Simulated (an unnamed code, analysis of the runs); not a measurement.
# From contact to tunnelling in a linear C chain, part 4 of 4

Wanted: the passage from contact to tunnelling in a linear C chain.

unnamed code; DFT PBEsol, plane waves, PAW; relaxation of a chain's period (the session's first sound run).

So far, transmission at the energy nearest the Fermi level, one spin: step 4 (the open system, stretch of the bond -0.2 Å, k-mesh 1×1×6) 1.87; step 8 (stretch of the bond 1.2 Å) 0.117; step 11 (stretch of the bond 2.5 Å) 6.2e-4; step 12 (stretch of the bond 3.3 Å) 3.9e-5; step 13 (stretch of the bond 4.2 Å, k-mesh 1×1×5) 1.8e-6.

### 14. Side by side

Times are for 4 threads of AMD EPYC 9R14 (Zen 4), shared host. The runs compared:

```
no.  stretch of the bond (Å)  conductance at 300 K (G₀)   time  memory (GiB)
  1                     -0.2                      1.874  9.8 s           1.7
  2                      0.3                      1.704  9.7 s           1.7
  3                      0.7                     0.8070   12 s           1.7
  4                      1.2                     0.1169   13 s           1.8
  5                      1.8                   0.008792   14 s           1.8
  6                      2.5                    6.25e-4   13 s           1.9
  7                      3.3                    3.89e-5   14 s           1.9
  8                      4.2                    1.84e-6   14 s           1.7
```

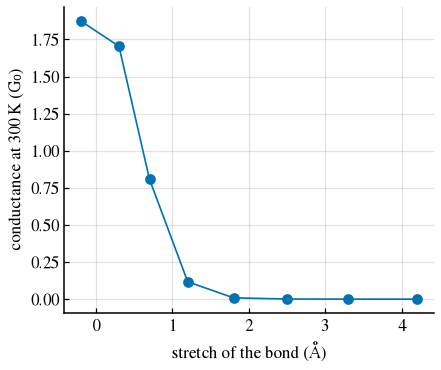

The series as plots.

The runs together. Transmission against energy, zero at the Fermi level:

```
energy (eV)  -0.2   0.3     1.2      1.8     3.3     4.2
    -2.0000  1.76  1.47  0.0333  0.00137  3.5e-6  1.2e-7
    -1.7550  1.77  1.49  0.0400  0.00178  4.9e-6  1.8e-7
    -1.5100  1.79  1.52  0.0477  0.00232  6.8e-6  2.6e-7
    -1.2650  1.81  1.56  0.0568  0.00304  9.5e-6  3.7e-7
    -0.9850  1.83  1.61  0.0693  0.00412  1.4e-5  5.7e-7
    -0.7400  1.85  1.65  0.0818  0.00526  1.9e-5  8.1e-7
    -0.4950  1.86  1.68  0.0949  0.00651  2.5e-5  1.1e-6
    -0.2500  1.87  1.70   0.107  0.00773  3.2e-5  1.5e-6
    -0.0750  1.87  1.70   0.114  0.00850  3.7e-5  1.7e-6
    -0.0050  1.87  1.70   0.117  0.00878  3.9e-5  1.8e-6
     0.2400  1.87  1.70   0.123  0.00957  4.5e-5  2.2e-6
     0.4850  1.86  1.69   0.126   0.0101  5.1e-5  2.6e-6
     0.7650  1.85  1.67   0.126   0.0105  5.7e-5  3.1e-6
     1.0100  1.84  1.65   0.126   0.0108  6.3e-5  3.5e-6
     1.2550  1.83  1.63   0.125   0.0112  7.0e-5  4.1e-6
     1.5000  1.82  1.62   0.126   0.0116  7.8e-5  4.7e-6
     1.7450  1.81  1.62   0.128   0.0122  8.9e-5  5.6e-6
```

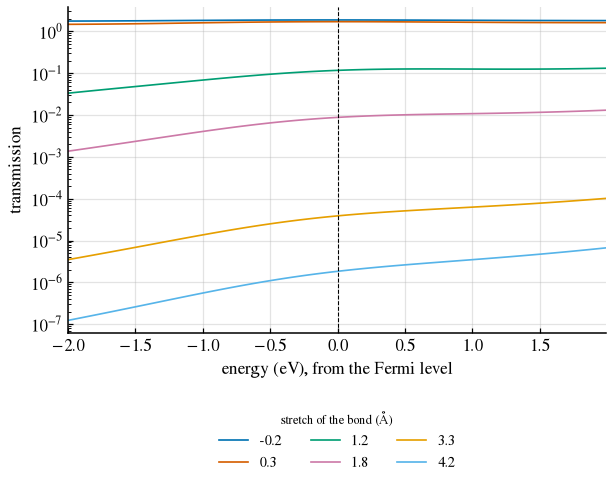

Transmission, plotted against energy.

### 15. The trend

This step: exponential fit of the tunnelling conductance (analysis of the runs above).

A straight line through the logarithm tests for exponential decay.

Conductance of the junction against stretch of one bond:

```
stretch of one bond (Å)  conductance of the junction (G₀)
                  1.800                           0.00879
                  2.500                            6.3e-4
                  3.300                            3.9e-5
                  4.200                            1.8e-6
```

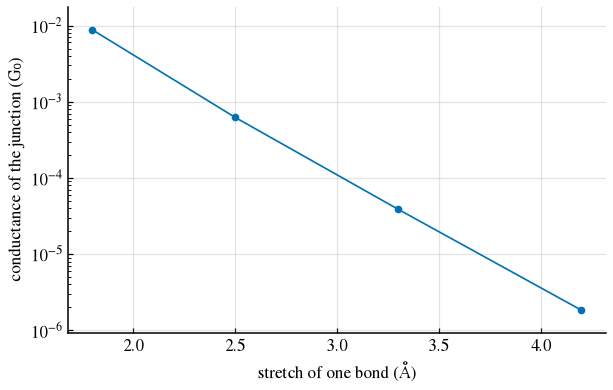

Conductance of the junction, plotted against stretch of one bond.

Least-squares line through the logarithm of the conductance of the junction (ln values against stretch of one bond). The fit:

```
 slope  intercept  r.m.s. residual  points
-3.519      1.513           0.0759       4
```

By hand, from the two widest gaps: β = ln(3.9e-5 / 1.8e-6) / 0.9 Å = 3.39 per Å. With G ∝ exp(−2κd), κ = 1.695 Å⁻¹, and a flat barrier of ħ²κ²/2m = 3.81 eV·Å² × κ² = 10.94 eV would give it.

### 16. A varied input

This step: DFT PBEsol, plane waves, PAW; transmission of a junction in a chain; changed: output.transmission.reduced_basis = false, output.transmission.e_range = [-1, 1], output.transmission.de = 0.035 (unnamed code).

The atoms of the transmission run (1.2 Å) are kept and the input is varied, to see whether the result depends on it.

File input.yaml:

```yaml
crystal:
  lattice:
    - [7.5, 0.0, 0.0]
    - [0.0, 7.5, 0.0]
    - [0.0, 0.0, 21.6980740246]
  atoms:
    - { symbol: C, position: [0.5, 0.5, 0.0] }
    - { symbol: C, position: [0.5, 0.5, 0.059043472] }
    - { symbol: C, position: [0.5, 0.5, 0.118086944] }
    - { symbol: C, position: [0.5, 0.5, 0.177130416] }
    - { symbol: C, position: [0.5, 0.5, 0.236173888] }
    - { symbol: C, position: [0.5, 0.5, 0.29521736] }
    - { symbol: C, position: [0.5, 0.5, 0.354260832] }
    - { symbol: C, position: [0.5, 0.5, 0.413304304] }
    - { symbol: C, position: [0.5, 0.5, 0.527652224] }
    - { symbol: C, position: [0.5, 0.5, 0.586695696] }
    - { symbol: C, position: [0.5, 0.5, 0.645739168] }
    - { symbol: C, position: [0.5, 0.5, 0.70478264] }
    - { symbol: C, position: [0.5, 0.5, 0.763826112] }
    - { symbol: C, position: [0.5, 0.5, 0.822869584] }
    - { symbol: C, position: [0.5, 0.5, 0.881913056] }
    - { symbol: C, position: [0.5, 0.5, 0.940956528] }
kpoints:
  mp_grid: { grid: [1, 1, 6] }
scf:
  occupations: { method: fermi_dirac, width: 0.05 }
hamiltonian:
  xc: pbesol
output:
  transmission:
    e_range: [-1, 1]
    de: 0.035
    kmesh: [1, 1]
    reduced_basis: false
    leads: [[15, 0]]
  dos: { projected: true, e_range: [-4, 3] }
  write_potential: true
  write_density: true
  volumetric_format: npy
```

Started as:

```console
$ dft run input.yaml --threads 4 --pin off --max-ram 8192MiB --backend cpu --events-out ev --progress --plain --runs-dir out
```

Numbers of over 12 decimals in the logs are rounded to 6 here.

Log:

```text
[...]
Crystal: 16 atoms, lattice volume = 1220.517 Å³
Basis set: ecut = 420 eV, 23921 PW (Γ)
Bands: 48, of which v1, the nominal top of the filled ones, is band 32 counted from 1 (31 counted from 0)
Symmetry: 16 space group operations
[...]
k-points: 4 of 6
[...]
SCF iter   1: F=—  HF=-3922.562654 eV  |F-HF|=—  |Δ(HF+E_count)|=         —  Δρ=4.91e-3  dr2=4.36e-1  ethr=1.77e-3  ⟨swp⟩=13.0  Hψ=1299  notcnv=0  defer=15
[...]
SCF iter  14: F=-3922.523887 eV  HF=-3922.523887 eV  |F-HF|=1.02e-8  |Δ(HF+E_count)|=   5.98e-9  Δρ=1.04e-6  dr2=1.68e-8  ethr=1.56e-10  ⟨swp⟩=20.8  Hψ=1082  notcnv=0
SCF 1 converged in 14 iterations: F = -3922.523887 eV  dr2 = 1.68e-8
[...]
transmission: 6 of 28 steps passed
transmission: 10 of 28 steps passed
[...]
transmission: 28 of 28 steps passed
[...]
SCF converged after 14 iterations
Free energy (F): -3922.523887 eV
[...]
Internal energy: -3922.360368 eV  (E = F + TS)
E sigma→0 (E₀):  -3922.442127 eV
Entropy (-TS):   -0.163519 eV (-10.220 meV/atom)
Fermi energy:    -4.402173 eV
[...]
--- Band table (eV) ---
  k-point 0: bands = [... 28 lower, -5.5911, -5.5911, -4.4067, -4.3853, -4.3853, -3.3911, -3.3911, -1.7656, ... 12 higher]
  k-point 1: bands = [... 28 lower, -5.5627, -5.5627, -4.4288, -4.4288, -4.4067, -3.3390, -3.3390, -1.8314, ... 12 higher]
  k-point 2: bands = [... 28 lower, -5.5044, -5.5044, -4.5126, -4.5126, -4.4067, -3.2354, -3.2354, -1.9568, ... 12 higher]
  k-point 3: bands = [... 28 lower, -5.4739, -5.4739, -4.5539, -4.5539, -4.4067, -3.1823, -3.1823, -2.0191, ... 12 higher]
--- Transmission ---
  basis      : 497 plane waves across, 28 finite elements along
  points     : 1, standing for a mesh of 1 x 1
[...]
filled         : 191.4 meV under the level at which it is neutral
    channels       : 2.000000e0 a spin
[...]
junction   : crystal 0 to crystal 0, -0.11 to 20.31 Å
    transmission   : 1.174980e-1 a spin
    conductance    : 1.6108e13 S/m² at 300 K (1.6102e13 on every other energy)
[...]
resistance     : 5.8449e-2 Ω µm² beyond half of each lead's own
```

It took 78 s on 4 threads of AMD EPYC 9R14 (Zen 4), shared host; peak memory 2.3 GiB; 5 min of CPU time.

This step gave:

```
energy at zero smearing                                      : -3922.4421 eV
transmission at the energy nearest the Fermi level, one spin : 0.1175
step of the lead's Hamiltonian                               : 2.8 meV
conductance of the junction                                  : 0.1169 G₀
```

Transmission, one spin against energy, zero at the Fermi level:

```
energy (eV)  transmission, one spin
     -1.000                  0.0686
     -0.895                  0.0738
     -0.790                  0.0792
     -0.685                  0.0847
     -0.615                  0.0885
     -0.510                  0.0941
     -0.405                  0.0996
     -0.300                   0.105
     -0.195                   0.110
     -0.090                   0.114
      0.015                   0.117
      0.085                   0.120
      0.190                   0.122
      0.295                   0.124
      0.400                   0.125
      0.505                   0.126
      0.610                   0.126
      0.715                   0.127
      0.785                   0.126
      0.890                   0.126
```

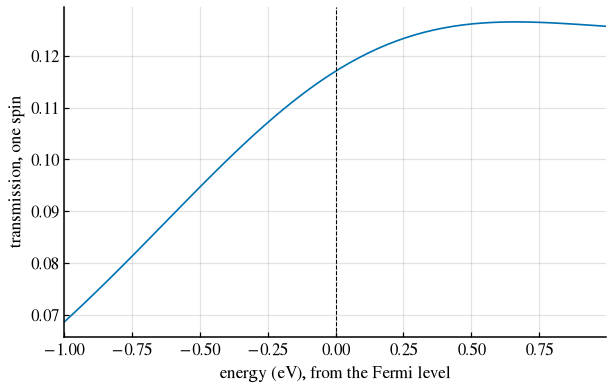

Transmission, one spin, plotted against energy.

It took 78 s against 13 s for the run it varies, and the conductance is 0.117 G₀ against 0.117 G₀.

The transmission at the energy nearest the Fermi level, one spin, channels at the energy nearest the Fermi level, one spin, step of the lead's Hamiltonian and conductance of the lead as this run defines it stay within 0.2 % plus 0.001 of the run it varies.

### 17. A varied input

This step: DFT PBEsol, plane waves, PAW; transmission of a junction in a chain; changed: output.transmission.temperature = 600.0, output.transmission.reduced_basis = false (unnamed code).

The atoms of the transmission run (1.2 Å) are kept and the input is varied, to see whether the result depends on it.

input.yaml: that of step 16 with these lines changed.

```diff
@@ -30,3 +30,3 @@
   transmission:
-    e_range: [-1, 1]
+    e_range: [-2, 2]
     de: 0.035
@@ -35,2 +35,3 @@
     leads: [[15, 0]]
+    temperature: 600.0
   dos: { projected: true, e_range: [-4, 3] }
```

Log:

```text
[...]
Crystal: 16 atoms, lattice volume = 1220.517 Å³
Basis set: ecut = 420 eV, 23921 PW (Γ)
Bands: 48, of which v1, the nominal top of the filled ones, is band 32 counted from 1 (31 counted from 0)
Symmetry: 16 space group operations
[...]
k-points: 4 of 6
[...]
SCF iter   1: F=—  HF=-3922.562654 eV  |F-HF|=—  |Δ(HF+E_count)|=         —  Δρ=4.91e-3  dr2=4.36e-1  ethr=1.77e-3  ⟨swp⟩=13.0  Hψ=1299  notcnv=0  defer=15
[...]
SCF iter  14: F=-3922.523887 eV  HF=-3922.523887 eV  |F-HF|=1.02e-8  |Δ(HF+E_count)|=   5.98e-9  Δρ=1.04e-6  dr2=1.68e-8  ethr=1.56e-10  ⟨swp⟩=20.8  Hψ=1082  notcnv=0
SCF 1 converged in 14 iterations: F = -3922.523887 eV  dr2 = 1.68e-8
[...]
transmission: 6 of 28 steps passed
transmission: 10 of 28 steps passed
[...]
transmission: 28 of 28 steps passed
[...]
SCF converged after 14 iterations
Free energy (F): -3922.523887 eV
[...]
Internal energy: -3922.360368 eV  (E = F + TS)
E sigma→0 (E₀):  -3922.442127 eV
Entropy (-TS):   -0.163519 eV (-10.220 meV/atom)
Fermi energy:    -4.402173 eV
[...]
--- Band table (eV) ---
  k-point 0: bands = [... 28 lower, -5.5911, -5.5911, -4.4067, -4.3853, -4.3853, -3.3911, -3.3911, -1.7656, ... 12 higher]
  k-point 1: bands = [... 28 lower, -5.5627, -5.5627, -4.4288, -4.4288, -4.4067, -3.3390, -3.3390, -1.8314, ... 12 higher]
  k-point 2: bands = [... 28 lower, -5.5044, -5.5044, -4.5126, -4.5126, -4.4067, -3.2354, -3.2354, -1.9568, ... 12 higher]
  k-point 3: bands = [... 28 lower, -5.4739, -5.4739, -4.5539, -4.5539, -4.4067, -3.1823, -3.1823, -2.0191, ... 12 higher]
--- Transmission ---
  basis      : 497 plane waves across, 28 finite elements along
  points     : 1, standing for a mesh of 1 x 1
[...]
filled         : 191.7 meV under the level at which it is neutral
    channels       : 2.000000e0 a spin
[...]
junction   : crystal 0 to crystal 0, -0.11 to 20.31 Å
    transmission   : 1.168478e-1 a spin
    conductance    : 1.6083e13 S/m² at 600 K (1.6083e13 on every other energy)
[...]
resistance     : 5.8549e-2 Ω µm² beyond half of each lead's own
```

The job ended after 2.1 min (4 threads; peak memory 3.1 GiB).

Numbers from this step:

- transmission at the energy nearest the Fermi level, one spin: 0.1168
- conductance of the junction: 0.1168 G₀

Table of transmission, one spin by energy, zero at the Fermi level:

```
energy (eV)  transmission, one spin
    -2.0000                  0.0333
    -1.7550                  0.0400
    -1.5100                  0.0477
    -1.2650                  0.0568
    -0.9850                  0.0693
    -0.7400                  0.0818
    -0.4950                  0.0949
    -0.2500                   0.107
    -0.0050                   0.117
     0.2400                   0.123
     0.4850                   0.126
     0.7650                   0.126
     1.0100                   0.126
     1.2550                   0.125
     1.5000                   0.126
     1.7450                   0.128
```

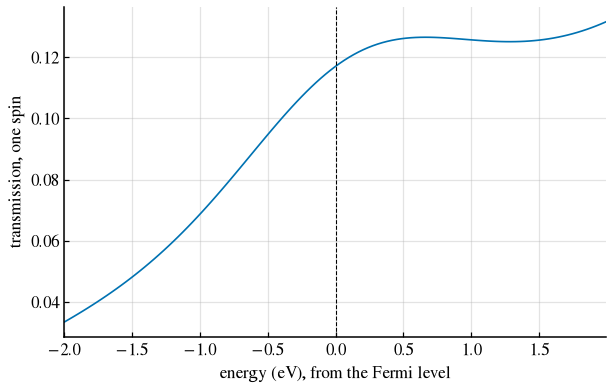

Transmission, one spin, plotted against energy.

It took 2.1 min against 13 s for the run it varies, and the conductance is 0.117 G₀ against 0.117 G₀.

The transmission at the energy nearest the Fermi level, one spin, channels at the energy nearest the Fermi level, one spin, step of the lead's Hamiltonian and conductance of the lead as this run defines it stay within 0.2 % plus 0.001 of the run it varies.

### 18. Outcome

```json
{"conductance, bond stretched by -0.2 Å": "1.87 G₀", "conductance, bond stretched by 0.3 Å": "1.70 G₀", "conductance, bond stretched by 0.7 Å": "0.807 G₀", "conductance, bond stretched by 1.2 Å": "0.117 G₀", "conductance, bond stretched by 1.8 Å": "0.00879 G₀", "conductance, bond stretched by 2.5 Å": "6.3e-4 G₀", "conductance, bond stretched by 3.3 Å": "3.9e-5 G₀", "conductance, bond stretched by 4.2 Å": "1.8e-6 G₀", "mean slope of −ln G over the 4 widest gaps": "3.52 per Å, one decade in 0.65 Å"}
```

**Reading.** The conductance falls from 1.87 G₀ to 1.8e-6 G₀ as the bond goes from -0.2 to 4.2 Å of stretch. If the last points tunnel through a flat barrier, the slope of 3.52 per Å, fitted over the 4 widest gaps, answers to an apparent barrier of 11.8 eV; this is no work function, since the chain's confinement and orbital character enter. The other bonds were kept at the relaxed length, so the jump to contact of a real chain is absent. Transport is coherent and elastic here: the atoms are frozen, so scattering by vibrations plays no part. The lead's cell of one atom keeps the chain straight and evenly spaced; a zigzag or dimerised form may lie lower.

[Logs are printed without paths, hosts, clocks, repeated set-up lines and the standing remarks that a program may print on its own settings, such as how far it seeks lower states.]

[Hosts, paths, dates, database ids (printed as entryN), source tags and the programs' standing remarks are cut or masked in the printed files.]
